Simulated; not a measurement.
# Calculations on CH$_{5}$Ge

### Relaxation

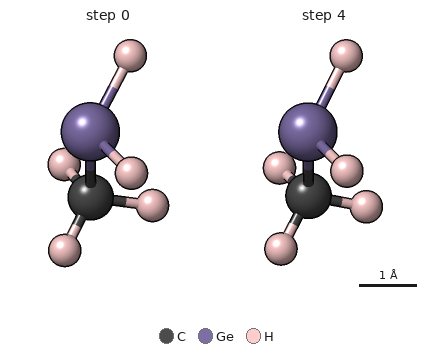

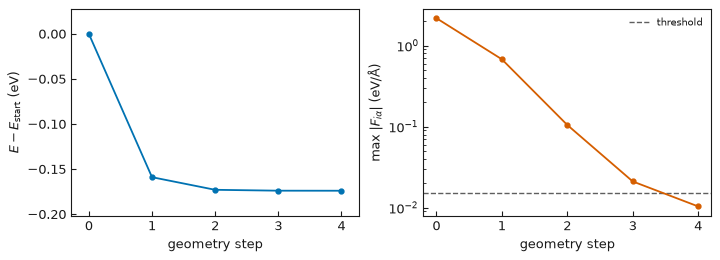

First and last geometry of a relaxation of CH₅Ge (multiplicity 2), with the history of the run. Style: ball-and-stick. Shown from a free direction.

The run was meant to prepare an end point of a later path (inversion) calculation, from a guessed geometry; whether the relaxed structure still is that end point isn't judged here.

All numbers below come from UKS PBE0/def2-TZVP.

Input file:
```yaml
crystal:
  periodic: [false, false, false]
  atoms:
    - { symbol: C, position_ang: [-0.216, -0.8353, -0.1872] }
    - { symbol: Ge, position_ang: [0.3877, 0.8088, 0.6859] }
    - { symbol: H, position_ang: [-1.2193, -1.1402, 0.294] }
    - { symbol: H, position_ang: [0.5841, -1.5724, -0.1536] }
    - { symbol: H, position_ang: [-0.4887, -0.5663, -1.2778] }
    - { symbol: H, position_ang: [-0.6918, 1.9339, 0.6137] }
    - { symbol: H, position_ang: [1.7052, 1.3036, -0.0207] }
magnetization:
  spin_polarized: true
  initial_magnetization: 1
basis:
  gaussian: { orbitals: def2-TZVP }
hamiltonian:
  xc: pbe0
relax:
  f_tol: 0.015
  max_steps: 40
```

Command:
```bash
dft run input.yaml --threads 2 --pin off --max-ram 3072MiB --backend cpu --events-out ev --progress --plain --runs-dir out
```

**What do the curves and the structures tell?**

It converged. The largest moves after the best rigid fit, 0.073 Å, are those of H3 and H4. By element the largest moves are H 0.073 Å, C 0.045 Å, Ge 0.030 Å. Some distances before and after: C1–H3 1.154 → 1.090 Å, C1–H5 1.156 → 1.093 Å, Ge2–H7 1.575 → 1.546 Å, Ge2–H6 1.561 → 1.546 Å. Among the angles between lasting bonds that change: H3–C1–H4 116.6° → 109.0°, H3–C1–H5 104.5° → 108.8°, C1–Ge2–H7 108.8° → 111.4°. After 4 geometry steps the energy has fallen by 0.174 eV. The largest force component goes from 2.2 to 0.01 eV/Å. Cost: 13 s on 2 threads of Arm Neoverse V1, with other jobs on the host, peak memory 0.23 GiB.

```tsv
step	E − E(0), eV	largest force component, eV/Å
0	0.0000	2.1825
1	-0.1589	0.6794
2	-0.1729	0.1051
3	-0.1739	0.0211
4	-0.1740	0.0104
```

### Relaxation

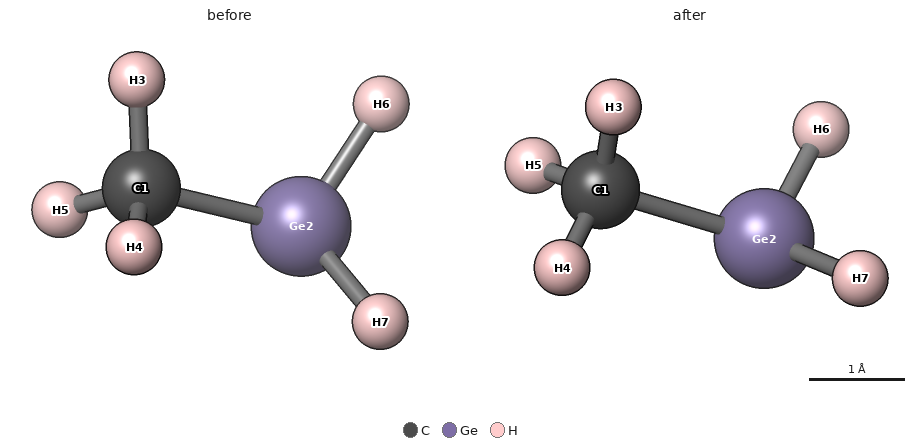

The structure of CH$_{5}$Ge (multiplicity 2) before (left) and after (right) a relaxation, at one scale.

Style: ball-and-stick. Shown from a free direction.

The run was meant to prepare an end point of a later path (inversion) calculation, from a guessed geometry; whether the relaxed structure still is that end point isn't judged here.

These are results of UKS PBE0/def2-TZVP, not measurements. Set-up: collinear spin; force threshold 0.015 eV/Å; at most 40 steps.

What changed between the two?

After 11 accepted moves (13 points after the start) the energy has fallen by 4.88 kcal/mol. Largest force component: 2.2 eV/Å at the start, 0.0028 eV/Å at the end. The line search rejected the trial steps at points 6, 12 of the run, counted from 0. The largest moves after the best rigid fit, 0.59 Å, are those of H6 and H7. By element the largest moves are H 0.59 Å, Ge 0.17 Å, C 0.03 Å. Near-neighbour distances that change, for instance: C1–H5 1.156 → 1.090 Å, C1–H3 1.154 → 1.093 Å, Ge2–H7 1.575 → 1.546 Å, Ge2–H6 1.561 → 1.546 Å. Among the angles between lasting bonds that change: H3–C1–H4 116.6° → 108.8°, H3–C1–H5 104.5° → 108.8°, Ge2–C1–H5 107.3° → 110.3°. Among other motions, groups turn about C1–Ge2 by about 55°.

### Path

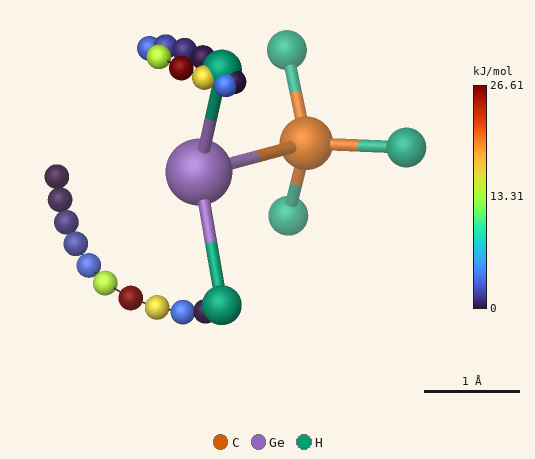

A search for the minimum-energy path of CH₅Ge (multiplicity 2) by the nudged elastic band. Images are numbered from 0 (start) to 10 (end). The start is drawn whole; smaller spheres mark the moving atoms (H) in the later images, joined by lines and coloured by the energy of the image relative to the start. The picture is a ball-and-stick view, seen from a free direction.

Level of theory: UKS PBE0/def2-TZVP. Set-up: 9 movable images; climbing image; force threshold 0.05 eV/Å; iteration limit 60; starting path through a guess of the saddle point.

Question: What moves, how far, and at what cost in energy?

Answer: The motion is an umbrella inversion at the Ge atom. No bond forms or breaks between the ends. Among the angles between lasting bonds that change up to the highest image: H–Ge–H 109.5° → 118.9°, C–Ge–H 111.3° → 120.6°. The two ends have the same energy, and the highest point, image 4, lies 26.6 kJ/mol above the start. The band converged in 6 iterations. The largest component of the band force went from 2.4 to 0.026 eV/Å. The climbing image converged on the top of the path. Its vibrational analysis gives one imaginary mode (615i cm⁻¹), as a transition state must have.
